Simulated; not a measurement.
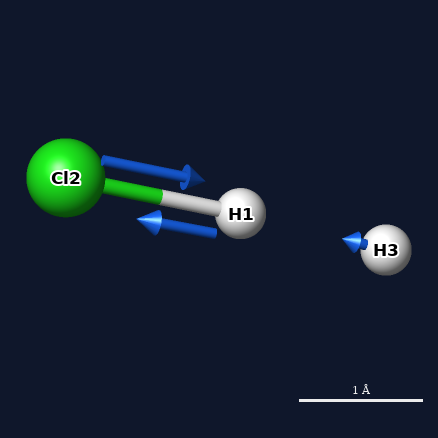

Arrows show the forces on the atoms, 0.3 Å of arrow for 1 eV/Å; forces under a tenth of the largest aren't drawn. Charge 0, doublet. Level of theory: ωB97M-V/def2-TZVPP.

On which atom is the force largest, and how large is it?

Answer. On Cl2: 3.07 eV/Å.

Along which bond is the force strongest?

Answer. H1–Cl2, now 1.570 Å: the forces pull its atoms together, so a first step downhill shortens it.

List the force components in the frame of the picture (x right, y up, z towards the viewer), in eV/Å.

```csv
atom,Fx,Fy,Fz
H1,−2.15,0.40,0.84
Cl2,2.80,−0.57,−1.13
H3,−0.65,0.17,0.29
```

Cost: the wB97M-V/def2-TZVPP run behind this (3 atoms in its input) took 1.3 s of wall time on 4 threads (processor not recorded). The program was a development build.
